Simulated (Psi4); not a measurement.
## Single-point calculation, with input and output: C2H6AlClO

The run: single-point calculation of C2H6AlClO, SMILES C[CH2][Al]([OH])[Cl]. Method and program: r2SCAN/def2-SVP, RKS (Psi4 1.11).

The geometry comes from this level: PBE0-D4/def2-TZVP.

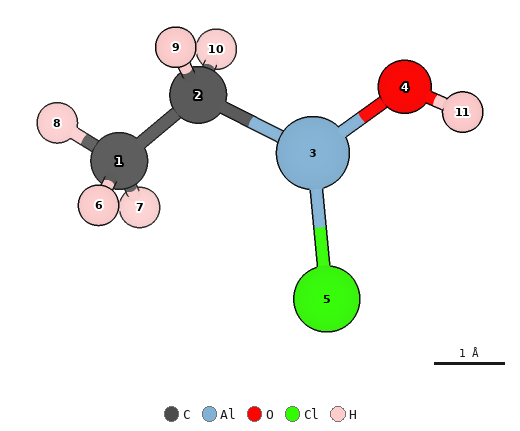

The input geometry (ball-and-stick view, seen at a tilt; atoms are numbered from 1 in the order of the input). Sticks mark near contacts.

Input (job.py):
```python
import psi4

psi4.set_memory(1600000000)
psi4.set_num_threads(1)
psi4.set_output_file('run.log', False)

mol = psi4.geometry("""
0 1
C     -0.715800    -0.198300    -1.511900
C     -0.078900    -0.757500    -0.240900
Al     0.497300     0.549600     1.073200
O      1.222600     0.046400     2.513800
Cl     0.243300     2.616300     0.754300
H     -0.030700     0.459000    -2.052600
H     -1.608200     0.392300    -1.291500
H     -1.013100    -0.996400    -2.198100
H      0.794100    -1.375300    -0.485300
H     -0.768200    -1.442900     0.267700
H      1.523100     0.649800     3.191600
symmetry c1
""")

psi4.set_options({
    'basis': 'def2-SVP',
    'scf_type': 'df',
    'diis_max_vecs': 4,
})

energy_value = psi4.energy('r2scan')
print('E =', round(energy_value, 9))
for k, v in sorted(psi4.core.scalar_variables().items()):
    print(f'{k:45s} {v:18.10f}')
```

Machine: 1 thread of Intel Xeon (Granite Rapids), 176 GiB of memory available, shared host.

Command:
```bash
python job.py
```

The program's output:
```
h
    h
    h

    -----------------------------------------------------------------------

    Memory:     1.5 GiB
    Threads:    1
                ecpint, einsums, f̶o̶r̶t̶e̶, gauxc, gcp, g̶d̶m̶a̶, geometric, g̶p̶u̶_̶d̶f̶c̶c̶,
                i̶n̶t̶e̶g̶r̶a̶t̶o̶r̶x̶x̶, i̶p̶i̶, libefp, m̶d̶i̶, m̶p̶2̶d̶, m̶r̶c̶c̶, ooo,
                o̶p̶e̶n̶f̶e̶r̶m̶i̶o̶n̶p̶s̶i̶4̶, pcmsolver, p̶s̶i̶4̶f̶o̶c̶k̶c̶i̶, p̶s̶i̶x̶a̶s̶,
                p̶y̶e̶i̶n̶s̶u̶m̶s̶, r̶e̶s̶p̶, s̶i̶m̶i̶n̶t̶, s̶n̶s̶m̶p̶2̶,
                v̶2̶r̶d̶m̶_̶c̶a̶s̶s̶c̶f̶

   => Loading Basis Set <=

    Name: DEF2-SVP
    Role: ORBITAL
    Keyword: BASIS

         ---------------------------------------------------------
                                   SCF
                              RKS Reference
                        1 Threads,   1525 MiB Core
         ---------------------------------------------------------

  ==> Geometry <==

    Molecular point group: c1
    Full point group: C1

    Geometry (in Angstrom), charge = 0, multiplicity = 1:

       Center              X                  Y                   Z               Mass
    ------------   -----------------  -----------------  -----------------  -----------------
         C           -1.001312996087    -1.061871399534    -2.177871019577    12.000000000000
         C           -0.364412996087    -1.621071399534    -0.906871019577    12.000000000000
         AL           0.211787003913    -0.313971399534     0.407228980423    26.981538530000
         O            0.937087003913    -0.817171399534     1.847828980423    15.994914619570
         CL          -0.042212996087     1.752728600466     0.088328980423    34.968852682000
         H           -0.316212996087    -0.404571399534    -2.718571019577     1.007825032230
         H           -1.893712996087    -0.471271399534    -1.957471019577     1.007825032230
         H           -1.298612996087    -1.859971399534    -2.864071019577     1.007825032230
         H            0.508587003913    -2.238871399534    -1.151271019577     1.007825032230
         H           -1.053712996087    -2.306471399534    -0.398271019577     1.007825032230
         H            1.237587003913    -0.213771399534     2.525628980423     1.007825032230

  Running in c1 symmetry.

  Rotational constants: A =      0.10998  B =      0.07632  C =      0.04580 [cm^-1]
  Rotational constants: A =   3297.21698  B =   2287.92497  C =   1373.19597 [MHz]
  Nuclear repulsion =  265.325622577204285

  Charge       = 0
  Multiplicity = 1
  Electrons    = 56
  Nalpha       = 28
  Nbeta        = 28

  ==> Algorithm <==

  SCF Algorithm Type is DF.
  DIIS enabled.
  MOM disabled.
  Fractional occupation disabled.
  Guess Type is SAD.
  Energy threshold   = 1.00e-06
  Density threshold  = 1.00e-06
  Integral threshold = 1.00e-12

  ==> Primary Basis <==

  Basis Set: DEF2-SVP
    Blend: DEF2-SVP
    Number of shells: 52
    Number of basis functions: 108
    Number of Cartesian functions: 113
    Spherical Harmonics?: true
    Max angular momentum: 2

  ==> DFT Potential <==

   => LibXC <=

    Version 7.1.2

   => Composite Functional: R2SCAN <=

    r2SCAN Meta-GGA XC Functional  (0.1021/acs.jpclett.0c02405)

    Deriv               =              1
    GGA                 =           TRUE
    Meta                =           TRUE

    Exchange Hybrid     =          FALSE
    MP2 Hybrid          =          FALSE

   => Exchange Functionals <=

    1.0000   XC_MGGA_X_R2SCAN

   => Correlation Functionals <=

    1.0000   XC_MGGA_C_R2SCAN

   => LibXC Density Thresholds  <==

    XC_MGGA_C_R2SCAN:  1.00E-15
    XC_MGGA_X_R2SCAN:  1.00E-11

   => Molecular Quadrature <=

    Radial Scheme          =       TREUTLER
    Pruning Scheme         =           NONE
    Nuclear Scheme         =       TREUTLER

    Blocking Scheme        =         OCTREE
    BS radius alpha        =              1
    Pruning alpha          =              1
    Radial Points          =             75
    Spherical Points       =            302
    Total Points           =         236147
    Total Blocks           =           1800
    Max Points             =            256
    Max Functions          =            105
    Weights Tolerance      =       1.00E-15

   => Loading Basis Set <=

    Name: (DEF2-SVP AUX)
    Role: JKFIT
    Keyword: DF_BASIS_SCF

  ==> Integral Setup <==

  DFHelper Memory: AOs need 0.053 GiB; user supplied 0.053 GiB.
  SCF_SUBTYPE=INCORE selected. In-core MEM_DF algorithm will be used.
  Using in-core AOs.

  ==> MemDFJK: Density-Fitted J/K Matrices <==

    J tasked:                   Yes
    K tasked:                    No
    wK tasked:                   No
    Memory [MiB]:                54
    Algorithm:                 Core
    Schwarz Cutoff:           1E-12
    Mask sparsity (%):       6.4129
    Fitting Condition:        1E-10

   => Auxiliary Basis Set <=

  Basis Set: (DEF2-SVP AUX)
    Blend: DEF2-UNIVERSAL-JKFIT
    Number of shells: 187
    Number of basis functions: 591
    Number of Cartesian functions: 701
    Spherical Harmonics?: true
    Max angular momentum: 4

  Cached 50.0% of DFT collocation blocks in 0.649 [GiB].

  Minimum eigenvalue in the overlap matrix is 3.9875095648E-03.
  Reciprocal condition number of the overlap matrix is 6.5602825764E-04.
    Using symmetric orthogonalization.

  ==> Pre-Iterations <==

  SCF Guess: Superposition of Atomic Densities via on-the-fly atomic UHF (no occupation information).

   -------------------------
    Irrep   Nso     Nmo
   -------------------------
     A        108     108
   -------------------------
    Total     108     108
   -------------------------

  ==> Iterations <==

                           Total Energy        Delta E     RMS |[F,P]|

   @DF-RKS iter SAD:  -856.62604300156750   -8.56626e+02   0.00000e+00
   @DF-RKS iter   1:  -856.75332351528414   -1.27281e-01   1.01611e-02 ADIIS/DIIS
   @DF-RKS iter   2:  -855.46711043455525    1.28621e+00   1.75536e-02 ADIIS/DIIS
   @DF-RKS iter   3:  -857.27466127173432   -1.80755e+00   3.13318e-03 ADIIS/DIIS
   @DF-RKS iter   4:  -857.32203673624724   -4.73755e-02   1.36066e-03 ADIIS/DIIS
   @DF-RKS iter   5:  -857.33187715675137   -9.84042e-03   3.10586e-04 ADIIS/DIIS
   @DF-RKS iter   6:  -857.33245555219480   -5.78395e-04   7.76443e-05 DIIS
   @DF-RKS iter   7:  -857.33248631079243   -3.07586e-05   2.43315e-05 DIIS
   @DF-RKS iter   8:  -857.33248958952947   -3.27874e-06   9.61217e-06 DIIS
   @DF-RKS iter   9:  -857.33249004977120   -4.60242e-07   3.27291e-06 DIIS
   @DF-RKS iter  10:  -857.33249010646261   -5.66914e-08   1.38240e-06 DIIS
   @DF-RKS iter  11:  -857.33249011383248   -7.36986e-09   7.34656e-07 DIIS
  Energy and wave function converged.

  ==> Post-Iterations <==

   Electrons on quadrature grid:
      Ntotal   =   56.0001037953 ; deviation = 1.038e-04

    Orbital Energies [Eh]
    ---------------------

    Doubly Occupied:

       1A   -101.147822     2A    -55.768251     3A    -18.948836
       4A    -10.043293     5A    -10.034756     6A     -9.348048
       7A     -7.094559     8A     -7.090908     9A     -7.090271
      10A     -4.082042    11A     -2.626731    12A     -2.621830
      13A     -2.617468    14A     -0.924448    15A     -0.759366
      16A     -0.710626    17A     -0.573218    18A     -0.467836
      19A     -0.408946    20A     -0.396037    21A     -0.363514
      22A     -0.344134    23A     -0.317752    24A     -0.309528
      25A     -0.303304    26A     -0.284831    27A     -0.284399
      28A     -0.257565

    Virtual:

      29A     -0.016243    30A     -0.013266    31A      0.053938
      32A      0.094512    33A      0.109332    34A      0.120233
      35A      0.135700    36A      0.157040    37A      0.161502
      38A      0.170209    39A      0.184404    40A      0.225671
      41A      0.326687    42A      0.333616    43A      0.363391
      44A      0.386499    45A      0.405398    46A      0.443049
      47A      0.467578    48A      0.487161    49A      0.499520
      50A      0.566857    51A      0.620170    52A      0.654990
      53A      0.683982    54A      0.686925    55A      0.697676
      56A      0.700845    57A      0.701354    58A      0.712917
      59A      0.718336    60A      0.731350    61A      0.754272
      62A      0.777155    63A      0.782703    64A      0.826985
      65A      0.845097    66A      0.875317    67A      0.952361
      68A      0.958656    69A      0.961210    70A      1.019804
      71A      1.071310    72A      1.096923    73A      1.144107
      74A      1.215939    75A      1.267834    76A      1.301996
      77A      1.358392    78A      1.370498    79A      1.502470
      80A      1.551080    81A      1.567666    82A      1.756739
      83A      1.761122    84A      1.776674    85A      1.821491
      86A      1.823743    87A      1.855700    88A      1.896394
      89A      1.944268    90A      1.958064    91A      2.098842
      92A      2.247417    93A      2.265368    94A      2.296582
      95A      2.419977    96A      2.483714    97A      2.554414
      98A      2.601711    99A      2.701302   100A      2.780868
     101A      2.868734   102A      2.902439   103A      2.987454
     104A      3.001592   105A      3.030042   106A      3.096200
     107A      3.165312   108A      3.769114

    Final Occupation by Irrep:
              A
    DOCC [    28 ]
    NA   [    28 ]
    NB   [    28 ]

  @DF-RKS Final Energy:  -857.33249011383248

   => Energetics <=

    Nuclear Repulsion Energy =            265.3256225772042853
    One-Electron Energy =               -1710.9917341370651229
    Two-Electron Energy =                 656.8952483243572260
    DFT Exchange-Correlation Energy =     -68.5616268783288376
    Empirical Dispersion Energy =           0.0000000000000000
    VV10 Nonlocal Energy =                  0.0000000000000000
    Total Energy =                       -857.3324901138324776

Computation Completed

Properties will be evaluated at   0.000000,   0.000000,   0.000000 [a0]

Properties computed using the SCF density matrix

 Multipole Moments:

 ------------------------------------------------------------------------------------
     Multipole            Electronic (a.u.)      Nuclear  (a.u.)        Total (a.u.)
 ------------------------------------------------------------------------------------

 L = 1.  Multiply by 2.5417464519 to convert [e a0] to [Debye]
 Dipole X            :          2.8646573           -2.7932567            0.0714006
 Dipole Y            :          8.0704437           -8.3435157           -0.2730720
 Dipole Z            :          6.7251832           -6.6032267            0.1219564
 Magnitude           :                                                    0.3074732

 ------------------------------------------------------------------------------------

	total time  =         13 seconds =       0.22 minutes
```

Standard output:
```
E = -857.332490114
CURRENT ENERGY                                   -857.3324901138
CURRENT REFERENCE ENERGY                         -857.3324901138
DD SOLVATION ENERGY                                 0.0000000000
DFT FUNCTIONAL TOTAL ENERGY                      -857.3324901138
DFT TOTAL ENERGY                                 -857.3324901138
DFT VV10 ENERGY                                     0.0000000000
DFT XC ENERGY                                     -68.5616268783
GRID ELECTRONS ALPHA                               28.0000518977
GRID ELECTRONS BETA                                28.0000518977
GRID ELECTRONS TOTAL                               56.0001037953
NUCLEAR REPULSION ENERGY                          265.3256225772
ONE-ELECTRON ENERGY                             -1710.9917341371
PCM POLARIZATION ENERGY                             0.0000000000
PE ENERGY                                           0.0000000000
SCF ITERATION ENERGY                             -857.3324901138
SCF ITERATIONS                                     11.0000000000
SCF TOTAL ENERGY                                 -857.3324901138
TWO-ELECTRON ENERGY                               656.8952483244
XC GRID RADIAL POINTS                              75.0000000000
XC GRID SPHERICAL POINTS                          302.0000000000
XC GRID TOTAL POINTS                           236147.0000000000
```

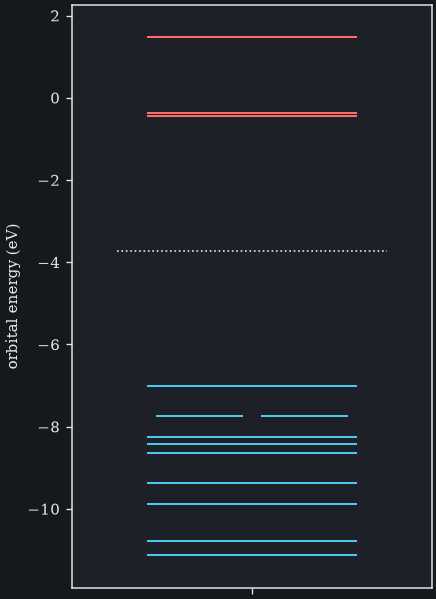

Orbital energies near the frontier; the dotted line parts filled from empty levels, and levels within 0.02 eV of each other stand side by side. Highest filled −7.01 eV, lowest empty −0.44 eV, 6.57 eV apart.

Summary:

- outcome: converged
- total energy: −857.332490 hartree
- basis functions: 108
- HOMO: −7.01 eV
- LUMO: −0.44 eV
- dipole moment: 0.78 D
- wall time: 14 s
- peak memory: 0.93 GiB
